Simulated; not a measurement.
**EuI₂: geometry relaxation (part 1 of 3)**

EuI₂ (12 atoms in the cell), computed with DFT r2SCAN, scalar-relativistic, plane waves, PAW, spin-polarised.

The structure was built on a prototype by a generator; it need not be a known phase. Figures and captions count atoms from 1; the log counts them from 0 in places.

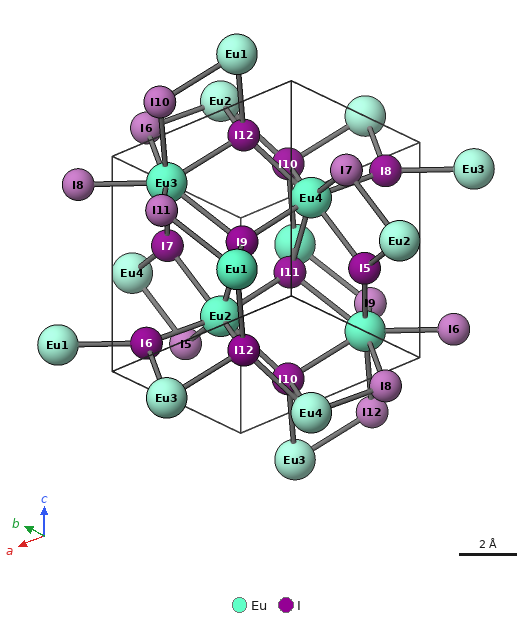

**Figure 1.** The structure as given in the input (ball-and-stick view of the cell of the calculation, seen at an oblique angle; neighbours outside the cell are drawn fainter; atoms are numbered from 1 in the order of the input). An atom can appear more than once, as a periodic image. Near neighbours in the periodic cell (some may lie outside the picture): Eu has 7 I at 3.12 to 3.45 Å; I has 3 Eu at 3.12 to 3.28 Å; I has 4 Eu at 3.28 to 3.45 Å.

Input
```yaml
crystal:
  lattice:
    - [7.84254055, 0.0, 0.0]
    - [0.0, 7.93557603, 0.0]
    - [-1.29866631, 0.0, 7.99169243]
  atoms:
    - { symbol: Eu, position: [0.2754, 0.0395, 0.2083], spin: 7.62 }
    - { symbol: Eu, position: [0.7246, 0.5395, 0.2917], spin: 7.62 }
    - { symbol: Eu, position: [0.7246, 0.9605, 0.7917], spin: 7.62 }
    - { symbol: Eu, position: [0.2754, 0.4605, 0.7083], spin: 7.62 }
    - { symbol: I, position: [0.07, 0.3317, 0.3447] }
    - { symbol: I, position: [0.93, 0.8317, 0.1553] }
    - { symbol: I, position: [0.93, 0.6683, 0.6553] }
    - { symbol: I, position: [0.07, 0.1683, 0.8447] }
    - { symbol: I, position: [0.4496, 0.7569, 0.4792] }
    - { symbol: I, position: [0.5504, 0.2569, 0.0208] }
    - { symbol: I, position: [0.5504, 0.2431, 0.5208] }
    - { symbol: I, position: [0.4496, 0.7431, 0.9792] }
basis:
  ecutwfc: 500
kpoints:
  mp_grid: { grid: [4, 4, 4] }
hamiltonian:
  xc: r2scan
scf:
  occupations: { method: gaussian, width: 0.02 }
  lower_state_search: "off"
output:
  forces: true
  stress: true
  eigenvalues: true
  populations: true
  hubbard: { sites: [{ species: Eu, l: f }] }
magnetization:
  spin_polarized: true
relax:
  adjacent_minimum: "off"
  f_tol: 0.005
  max_steps: 80
  cell: { stress_tol: 0.05 }
```

Command:
```bash
dft run input.yaml --threads 8 --pin off --max-ram 14336MiB --backend cpu --events-out ev --progress --plain --runs-dir out
```

Log
```
Eu: projections on atomic orbitals take those of the free atom [Kr 4d10] 4f7 5s2 5p6 5d0 6s2, of charge +0.00 (hamiltonian.pseudopotentials.projection_atoms); the dataset's partial waves leave at most 1.0e-3 of an orbital's norm unspanned inside its sphere
Engine: dft, x86_64-unknown-linux-gnu
Pseudopotentials: kind: paw
Pseudopotential: Eu, paw, valence charge 17, recommended cutoff 500 eV (meta_gga), Eu.paw
Pseudopotential: I, paw, valence charge 17, recommended cutoff 500 eV (meta_gga), I.paw
Functional definition: r2SCAN
  parameter k0 = 0.174
  parameter k1 = 0.065
  parameter a1 = 4.9479
  exchange = r2scan_x(k0 = k0, k1 = k1, a1 = a1)
  correlation = r2scan_c
Crystal: 12 atoms, lattice volume = 497.364 Å³
Basis set: ecut = 500 eV, 12653 PW (Γ), exchange–correlation on 240×240×240 points (64 copies of the dense FFT grid, shifted against one another)
Bands: 141, of which v1, the nominal top of the filled ones, is band 102 counted from 1 (101 counted from 0)
Symmetry: 4 space group operations
Space group: P21/c (ITA 14), of the structure as read, at distance tolerance 7.9e-5 Å
Magnetic group: BNS 14.75 (UNI 82), of the structure as read, at distance tolerance 7.9e-5 Å
k-points: 30 of 64
Non-local potential: Eu, projectors of the file, l = 0: 3, l = 1: 2, l = 2: 2, l = 3: 3
Non-local potential: I, projectors of the file, l = 0: 2, l = 1: 2, l = 2: 2, l = 3: 2
PAW form: soft (Blöchl's): semilocal exchange-correlation on the pseudo side does not see the compensation charge
PAW frozen core: Eu, regenerated for the run's functional (the file was generated under x = pbe(κ = 0.804, μ = 0.2195149727645171), c = pbe(β = 0.06672455060314922))
PAW frozen core: I, regenerated for the run's functional (the file was generated under x = pbe(κ = 0.804, μ = 0.2195149727645171), c = pbe(β = 0.06672455060314922))
PAW one-centre angular grid: Eu, 2702 points (default); XC on 160 Gauss nodes
PAW one-centre angular grid: I, 590 points (default); XC on 160 Gauss nodes
Initial density: superposition of atomic densities (chi_scale 0.1, normalization cell)
Starting moments: Σ|m| = 30.48 μB on 4 of 12 sites
Initial wavefunctions: pseudopotential atomic-orbital guess
Functional: x = r2scan, c = r2scan; τ floored in thin density (d = 2e-4 eV/Å³)
SCF iter   1: F=-95360.117081 eV  HF=-95351.480726 eV  |F-HF|=8.64e0  |Δ(HF+E_count)|=         —  Δρ=1.78e-1 (↑1.78e-1 ↓1.30e-1)  dr2=1.26e1  dr2_τ=1.58e0  dr2_m=1.08e2  M=28.000 μB ∫|m|=29.730 μB  β_m=1.00  ethr=3.10e-3  ⟨swp⟩=6.5  Hψ=32981  notcnv=0  defer=14
preconditioner: auto → Resta (q_TF=auto, 2.352 Å⁻¹)  ε∞=4.3  [insulator: Δε(μ)=2.856 eV  Ē_g=9.350 eV  σ=0.020 eV  W_gap=1.00  n_scr=102 (ndim 8)  ℏωp=17.0 eV  f_vac=0.100  D(μ)=0.00/eV (n_scr^D=0)  ε∞_Penn≈4.3]
spin=Collinear: Resta preconditioning applied to the charge; magnetization (m = ρ↑ − ρ↓) channel mixes plain (no charge-response kernel on spin).
SCF iter   2: F=-95363.511989 eV  HF=-95325.381639 eV  |F-HF|=3.81e1  |Δ(HF+E_count)|=    2.61e1  Δρ=3.80e-2 (↑3.80e-2 ↓1.55e-2)  dr2=3.32e0  dr2_τ=2.24e-1  dr2_m=3.00e0  M=28.000 μB ∫|m|=29.029 μB  β_m=1.00  ethr=3.10e-3  ⟨swp⟩=4.0  Hψ=18515  notcnv=0  defer=1157  κ⁻¹=1.0e0(r=1)
SCF iter   3: F=-95364.510529 eV  HF=-95336.502472 eV  |F-HF|=2.80e1  |Δ(HF+E_count)|=    1.11e1  Δρ=6.40e-3 (↑6.40e-3 ↓3.27e-3)  dr2=4.77e-1  dr2_τ=1.08e-2  dr2_m=3.09e-2  M=28.000 μB ∫|m|=28.805 μB  β_m=1.00  ethr=1.63e-3  ⟨swp⟩=6.2  Hψ=22470  notcnv=0  defer=1249  κ⁻¹=9.6e-3(r=2)
SCF iter   4: F=-95365.657796 eV  HF=-95349.998233 eV  |F-HF|=1.57e1  |Δ(HF+E_count)|=    1.35e1  Δρ=2.86e-3 (↑2.86e-3 ↓2.20e-3)  dr2=5.40e-2  dr2_τ=1.17e-2  dr2_m=2.12e-2  M=28.000 μB ∫|m|=28.753 μB  β_m=0.30  ethr=2.34e-4  ⟨swp⟩=5.6  Hψ=17396  notcnv=0  defer=1224  κ⁻¹=1.4e-3(r=3)
SCF iter   5: F=-95366.285684 eV  HF=-95358.979980 eV  |F-HF|=7.31e0  |Δ(HF+E_count)|=    8.98e0  Δρ=4.17e-3 (↑4.17e-3 ↓3.23e-3)  dr2=1.48e-2  dr2_τ=1.00e-2  dr2_m=5.44e-2  M=28.000 μB ∫|m|=28.712 μB  β_m=1.20  ethr=2.65e-5  ⟨swp⟩=6.4  Hψ=19489  notcnv=0  defer=1221
Mixer restart at iter 5: flushing history
spin-set hold released at iteration 5 (site moments contracting): the magnetisation degrees of freedom join the quasi-Newton model from the next iteration; the mixer history was flushed
SCF iter   6: F=-95366.681367 eV  HF=-95363.096345 eV  |F-HF|=3.59e0  |Δ(HF+E_count)|=    4.12e0  Δρ=1.80e-3 (↑1.80e-3 ↓1.67e-3)  dr2=9.03e-3  dr2_τ=7.85e-3  dr2_m=7.49e-3  M=28.000 μB ∫|m|=28.693 μB  β_m=1.20  ethr=7.24e-6  ⟨swp⟩=5.0  Hψ=18781  notcnv=0  defer=1227  κ⁻¹=1.0e0(r=1)
SCF iter   7: F=-95366.900208 eV  HF=-95365.941771 eV  |F-HF|=9.58e-1  |Δ(HF+E_count)|=    2.85e0  Δρ=1.17e-3 (↑1.17e-3 ↓7.61e-4)  dr2=3.66e-3  dr2_τ=1.02e-3  dr2_m=2.22e-3  M=28.000 μB ∫|m|=28.667 μB  β_m=1.20  ethr=4.43e-6  ⟨swp⟩=5.4  Hψ=18558  notcnv=0  defer=1234  κ⁻¹=1.8e-1(r=2)
SCF iter   8: F=-95366.965203 eV  HF=-95366.942872 eV  |F-HF|=2.23e-2  |Δ(HF+E_count)|=    1.00e0  Δρ=3.71e-4 (↑3.71e-4 ↓2.52e-4)  dr2=1.17e-3  dr2_τ=2.45e-5  dr2_m=4.89e-5  M=28.000 μB ∫|m|=28.643 μB  β_m=1.20  ethr=1.79e-6  ⟨swp⟩=5.2  Hψ=18427  notcnv=0  defer=1224  κ⁻¹=2.1e-2(r=3)
SCF iter   9: F=-95366.965859 eV  HF=-95366.964280 eV  |F-HF|=1.58e-3  |Δ(HF+E_count)|=   2.14e-2  Δρ=1.88e-4 (↑1.16e-4 ↓1.88e-4)  dr2=4.67e-4  dr2_τ=1.11e-5  dr2_m=2.18e-5  M=28.000 μB ∫|m|=28.636 μB  β_m=1.20  ethr=5.75e-7  ⟨swp⟩=4.0  Hψ=15900  notcnv=0  defer=1220  κ⁻¹=2.6e-3(r=4)
SCF iter  10: F=-95366.965991 eV  HF=-95366.953604 eV  |F-HF|=1.24e-2  |Δ(HF+E_count)|=   1.07e-2  Δρ=1.02e-4 (↑9.13e-5 ↓1.02e-4)  dr2=8.05e-5  dr2_τ=1.65e-5  dr2_m=2.96e-5  M=28.000 μB ∫|m|=28.638 μB  β_m=1.20  ethr=2.29e-7  ⟨swp⟩=2.3  Hψ=12158  notcnv=0  defer=1220  κ⁻¹=9.2e-4(r=5)
SCF iter  11: F=-95366.966831 eV  HF=-95366.967476 eV  |F-HF|=6.46e-4  |Δ(HF+E_count)|=   1.39e-2  Δρ=4.86e-5 (↑4.86e-5 ↓3.62e-5)  dr2=2.91e-5  dr2_τ=1.78e-7  dr2_m=2.85e-7  M=28.000 μB ∫|m|=28.642 μB  β_m=1.20  ethr=3.95e-8  ⟨swp⟩=3.2  Hψ=16018  notcnv=0  defer=1220  κ⁻¹=2.0e-4(r=6)
SCF iter  12: F=-95366.966852 eV  HF=-95366.967093 eV  |F-HF|=2.41e-4  |Δ(HF+E_count)|=   3.84e-4  Δρ=3.04e-5 (↑3.04e-5 ↓2.68e-5)  dr2=1.51e-5  dr2_τ=2.09e-7  dr2_m=3.29e-7  M=28.000 μB ∫|m|=28.642 μB  β_m=1.20  ethr=1.43e-8  ⟨swp⟩=2.0  Hψ=11685  notcnv=0  defer=1220  κ⁻¹=7.5e-5(r=7)
SCF iter  13: F=-95366.966858 eV  HF=-95366.966896 eV  |F-HF|=3.78e-5  |Δ(HF+E_count)|=   1.97e-4  Δρ=1.40e-5 (↑1.40e-5 ↓1.28e-5)  dr2=3.13e-6  dr2_τ=1.37e-7  dr2_m=1.32e-7  M=28.000 μB ∫|m|=28.641 μB  β_m=1.20  ethr=7.40e-9  ⟨swp⟩=2.0  Hψ=11007  notcnv=0  defer=1220  κ⁻¹=1.2e-5(r=8)
SCF iter  14: F=-95366.966866 eV  HF=-95366.966873 eV  |F-HF|=7.07e-6  |Δ(HF+E_count)|=   2.34e-5  Δρ=9.01e-6 (↑5.66e-6 ↓9.01e-6)  dr2=8.79e-7  dr2_τ=2.81e-8  dr2_m=4.72e-8  M=28.000 μB ∫|m|=28.641 μB  β_m=1.20  ethr=1.53e-9  ⟨swp⟩=2.0  Hψ=10990  notcnv=0  defer=1220  κ⁻¹=1.9e-5(r=8)
SCF iter  15: F=-95366.966867 eV  HF=-95366.966866 eV  |F-HF|=4.36e-7  |Δ(HF+E_count)|=   6.73e-6  Δρ=3.42e-6 (↑3.42e-6 ↓2.43e-6)  dr2=1.26e-7  dr2_τ=1.83e-9  dr2_m=3.45e-9  M=28.000 μB ∫|m|=28.641 μB  β_m=1.20  ethr=4.31e-10  ⟨swp⟩=2.0  Hψ=10958  notcnv=0  defer=1220  κ⁻¹=9.8e-6(r=8)
SCF iter  16: F=-95366.966867 eV  HF=-95366.966865 eV  |F-HF|=1.18e-6  |Δ(HF+E_count)|=   7.93e-7  Δρ=2.67e-6 (↑1.66e-6 ↓2.67e-6)  dr2=6.33e-8  dr2_τ=3.21e-9  dr2_m=2.60e-9  M=28.000 μB ∫|m|=28.641 μB  β_m=1.20  ethr=4.90e-11  ⟨swp⟩=16.9  Hψ=49329  notcnv=0  κ⁻¹=2.5e-5(r=8)
SCF iter  17: F=-95366.966867 eV  HF=-95366.966866 eV  |F-HF|=4.91e-7  |Δ(HF+E_count)|=   6.45e-7  Δρ=9.17e-7 (↑9.17e-7 ↓8.64e-7)  dr2=1.27e-8  dr2_τ=1.19e-9  dr2_m=1.20e-9  M=28.000 μB ∫|m|=28.641 μB  β_m=1.20  ethr=3.10e-11  ⟨swp⟩=6.2  Hψ=27951  notcnv=0  κ⁻¹=1.4e-5(r=8)
SCF iter  18: F=-95366.966867 eV  HF=-95366.966867 eV  |F-HF|=6.93e-8  |Δ(HF+E_count)|=   6.76e-7  Δρ=5.96e-7 (↑5.96e-7 ↓5.80e-7)  dr2=4.32e-9  dr2_τ=3.78e-10  dr2_m=8.41e-10  M=28.000 μB ∫|m|=28.641 μB  β_m=1.20  ethr=6.23e-12  ⟨swp⟩=4.5  Hψ=22046  notcnv=0  κ⁻¹=1.8e-5(r=8)
SCF iter  19: F=-95366.966867 eV  HF=-95366.966867 eV  |F-HF|=1.45e-8  |Δ(HF+E_count)|=   2.19e-8  Δρ=2.56e-7 (↑2.52e-7 ↓2.56e-7)  dr2=1.89e-9  dr2_τ=3.74e-11  dr2_m=2.94e-11  M=28.000 μB ∫|m|=28.641 μB  ethr=2.12e-12  ⟨swp⟩=4.5  Hψ=20087  notcnv=0
SCF 1 converged in 19 iterations: F = -95366.966867 eV  dr2 = 1.89e-9
  greatest PAW one-centre occupation: 0.999 electrons in one spin orbital (limit 2), on the I atom at site 6 (counted from 0), in its partial waves of l = 2
relax step   1: F+E_penalty+E_count = -95366.96686665 eV  Δ(F+E_penalty+E_count) = +0.000e0 eV  max|allowed force component| = 4.444e-1 eV/Å  Δτ_max = 0.0000 Å  P = +1.711 GPa  Ω = 497.364 Å³  (19 SCF iters, dr2 threshold 1.00e-7 eV, accepted)
Crystal: 12 atoms, lattice volume = 521.976 Å³
Basis set: ecut = 500 eV, 13251 PW (Γ), exchange–correlation on 240×240×240 points (64 copies of the dense FFT grid, shifted against one another)
Initial density: handed on by an earlier stage of this run
Starting moments: Σ|m| = 30.48 μB on 4 of 12 sites; this step starts from the density that it was given
Initial wavefunctions: those handed on with the density
iter 1 solved again at ethr=8.41e-4 eV; its pass at ethr=3.10e-3 eV (dr2=1.72e0 eV) is discarded
SCF iter   1: F=-95364.232945 eV  HF=-95353.081508 eV  |F-HF|=1.12e1  |Δ(HF+E_count)|=         —  Δρ=6.32e-2 (↑6.32e-2 ↓4.50e-2)  dr2=1.72e0  dr2_τ=1.23e0  dr2_m=1.39e1  M=28.000 μB ∫|m|=28.515 μB  β_m=1.20  ethr=8.41e-4  ⟨swp⟩=1.8  Hψ=44629  notcnv=0
preconditioner: auto → Resta (q_TF=auto, 2.333 Å⁻¹)  ε∞=3.9  [insulator: Δε(μ)=1.494 eV  Ē_g=9.338 eV  σ=0.020 eV  W_gap=1.00  n_scr=108 (ndim 8)  ℏωp=15.9 eV  f_vac=0.164  D(μ)=0.00/eV (n_scr^D=0)  ε∞_Penn≈3.9]
spin=Collinear: Resta preconditioning applied to the charge; magnetization (m = ρ↑ − ρ↓) channel mixes plain (no charge-response kernel on spin).
SCF iter   2: F=-95367.142100 eV  HF=-95367.118445 eV  |F-HF|=2.37e-2  |Δ(HF+E_count)|=    1.40e1  Δρ=8.46e-3 (↑3.17e-3 ↓8.46e-3)  dr2=2.60e-1  dr2_τ=5.96e-2  dr2_m=7.86e-2  M=28.000 μB ∫|m|=28.584 μB  β_m=1.20  ethr=8.41e-4  ⟨swp⟩=5.2  Hψ=23774  notcnv=0  defer=23  κ⁻¹=1.0e0(r=1)
SCF iter   3: F=-95367.236981 eV  HF=-95367.264467 eV  |F-HF|=2.75e-2  |Δ(HF+E_count)|=   1.46e-1  Δρ=3.33e-3 (↑3.04e-3 ↓3.33e-3)  dr2=9.46e-2  dr2_τ=2.53e-3  dr2_m=2.60e-3  M=28.000 μB ∫|m|=28.612 μB  β_m=1.20  ethr=1.28e-4  ⟨swp⟩=3.6  Hψ=16953  notcnv=0  defer=246  κ⁻¹=9.5e-3(r=2)
SCF iter   4: F=-95367.259410 eV  HF=-95367.264591 eV  |F-HF|=5.18e-3  |Δ(HF+E_count)|=   1.24e-4  Δρ=1.88e-3 (↑1.56e-3 ↓1.88e-3)  dr2=3.68e-2  dr2_τ=7.73e-4  dr2_m=3.35e-4  M=28.000 μB ∫|m|=28.625 μB  β_m=1.20  ethr=4.64e-5  ⟨swp⟩=3.5  Hψ=14834  notcnv=0  defer=393  κ⁻¹=1.1e-3(r=3)
SCF iter   5: F=-95367.266749 eV  HF=-95367.268268 eV  |F-HF|=1.52e-3  |Δ(HF+E_count)|=   3.68e-3  Δρ=7.44e-4 (↑7.44e-4 ↓6.90e-4)  dr2=1.35e-2  dr2_τ=1.12e-4  dr2_m=5.06e-5  M=28.000 μB ∫|m|=28.633 μB  β_m=1.20  ethr=1.80e-5  ⟨swp⟩=3.5  Hψ=15721  notcnv=0  defer=414  κ⁻¹=1.4e-4(r=4)
SCF iter   6: F=-95367.270850 eV  HF=-95367.270793 eV  |F-HF|=5.67e-5  |Δ(HF+E_count)|=   2.53e-3  Δρ=2.68e-4 (↑2.68e-4 ↓2.14e-4)  dr2=2.10e-3  dr2_τ=1.51e-5  dr2_m=3.18e-5  M=28.000 μB ∫|m|=28.635 μB  β_m=1.20  ethr=6.63e-6  ⟨swp⟩=3.2  Hψ=15194  notcnv=0  defer=799  κ⁻¹=4.0e-5(r=5)
SCF iter   7: F=-95367.271188 eV  HF=-95367.271027 eV  |F-HF|=1.62e-4  |Δ(HF+E_count)|=   2.33e-4  Δρ=2.20e-4 (↑2.08e-4 ↓2.20e-4)  dr2=7.80e-4  dr2_τ=6.66e-6  dr2_m=2.46e-6  M=28.000 μB ∫|m|=28.636 μB  β_m=1.20  ethr=1.03e-6  ⟨swp⟩=2.0  Hψ=11095  notcnv=0  defer=828  κ⁻¹=7.6e-6(r=6)
SCF iter   8: F=-95367.271110 eV  HF=-95367.271022 eV  |F-HF|=8.82e-5  |Δ(HF+E_count)|=   4.62e-6  Δρ=9.08e-5 (↑9.08e-5 ↓9.06e-5)  dr2=1.65e-4  dr2_τ=3.05e-6  dr2_m=2.27e-6  M=28.000 μB ∫|m|=28.638 μB  β_m=1.20  ethr=3.83e-7  ⟨swp⟩=2.5  Hψ=10896  notcnv=0  defer=828  κ⁻¹=2.1e-6(r=7)
SCF iter   9: F=-95367.271134 eV  HF=-95367.271100 eV  |F-HF|=3.41e-5  |Δ(HF+E_count)|=   7.77e-5  Δρ=3.80e-5 (↑3.54e-5 ↓3.80e-5)  dr2=3.24e-5  dr2_τ=4.41e-7  dr2_m=7.61e-7  M=28.000 μB ∫|m|=28.638 μB  β_m=1.20  ethr=8.08e-8  ⟨swp⟩=2.0  Hψ=9960  notcnv=0  defer=828  κ⁻¹=7.0e-7(r=8)
SCF iter  10: F=-95367.271139 eV  HF=-95367.271126 eV  |F-HF|=1.25e-5  |Δ(HF+E_count)|=   2.66e-5  Δρ=2.13e-5 (↑2.13e-5 ↓2.09e-5)  dr2=1.17e-5  dr2_τ=7.56e-8  dr2_m=3.73e-8  M=28.000 μB ∫|m|=28.637 μB  β_m=1.20  ethr=1.59e-8  ⟨swp⟩=2.3  Hψ=11092  notcnv=0  defer=828  κ⁻¹=1.5e-5(r=8)
SCF iter  11: F=-95367.271141 eV  HF=-95367.271138 eV  |F-HF|=2.72e-6  |Δ(HF+E_count)|=   1.16e-5  Δρ=1.31e-5 (↑1.30e-5 ↓1.31e-5)  dr2=3.54e-6  dr2_τ=2.91e-8  dr2_m=1.09e-7  M=28.000 μB ∫|m|=28.637 μB  β_m=1.20  ethr=5.73e-9  ⟨swp⟩=2.0  Hψ=10282  notcnv=0  defer=828  κ⁻¹=3.4e-5(r=8)
SCF iter  12: F=-95367.271141 eV  HF=-95367.271141 eV  |F-HF|=2.58e-7  |Δ(HF+E_count)|=   3.51e-6  Δρ=6.31e-6 (↑6.31e-6 ↓6.14e-6)  dr2=7.77e-7  dr2_τ=6.35e-9  dr2_m=1.08e-8  M=28.000 μB ∫|m|=28.637 μB  ethr=5.88e-10  ⟨swp⟩=12.7  Hψ=45881  notcnv=0
SCF 2 converged in 12 iterations: F = -95367.271141 eV  dr2 = 7.77e-7
[... from here on the iterations of each SCF are left out, up to the last one ...]
relax step   2: F+E_penalty+E_count = -95367.27114107 eV  Δ(F+E_penalty+E_count) = -3.043e-1 eV  max|allowed force component| = 7.671e-2 eV/Å  Δτ_max = 0.1309 Å  P = -0.068 GPa  Ω = 521.976 Å³  energy of the carried Pulay correction = -6.091e-3 eV  (12 SCF iters, dr2 threshold 1.20e-6 eV, accepted)
[... from here on the SCF iterations and repeated set-up lines of each step are left out, up to the last step ...]
SCF 3 converged in 11 iterations: F = -95367.298965 eV  dr2 = 1.44e-7
relax step   3: F+E_penalty+E_count = -95367.29896497 eV  Δ(F+E_penalty+E_count) = -2.782e-2 eV  max|allowed force component| = 4.067e-2 eV/Å  Δτ_max = 0.0741 Å  P = -0.138 GPa  Ω = 520.648 Å³  energy of the carried Pulay correction = -5.770e-3 eV  (11 SCF iters, dr2 threshold 3.68e-7 eV, accepted)
SCF 4 converged in 12 iterations: F = -95367.342422 eV  dr2 = 5.18e-8
relax step   4: F+E_penalty+E_count = -95367.34242176 eV  Δ(F+E_penalty+E_count) = -4.346e-2 eV  max|allowed force component| = 2.856e-2 eV/Å  Δτ_max = 0.2000 Å  P = -0.062 GPa  Ω = 513.005 Å³  energy of the carried Pulay correction = -3.905e-3 eV  (12 SCF iters, dr2 threshold 1.39e-7 eV, accepted)
SCF 5 converged in 12 iterations: F = -95367.371224 eV  dr2 = 2.11e-8
```

The r2SCAN cell relaxation behind this (12 atoms in its input) took 13 min of wall time on 8 threads of Intel Xeon Platinum 8259CL (Skylake/Cascade Lake), with a peak memory of 6.7 GiB. The host was shared, and the program was a development build.
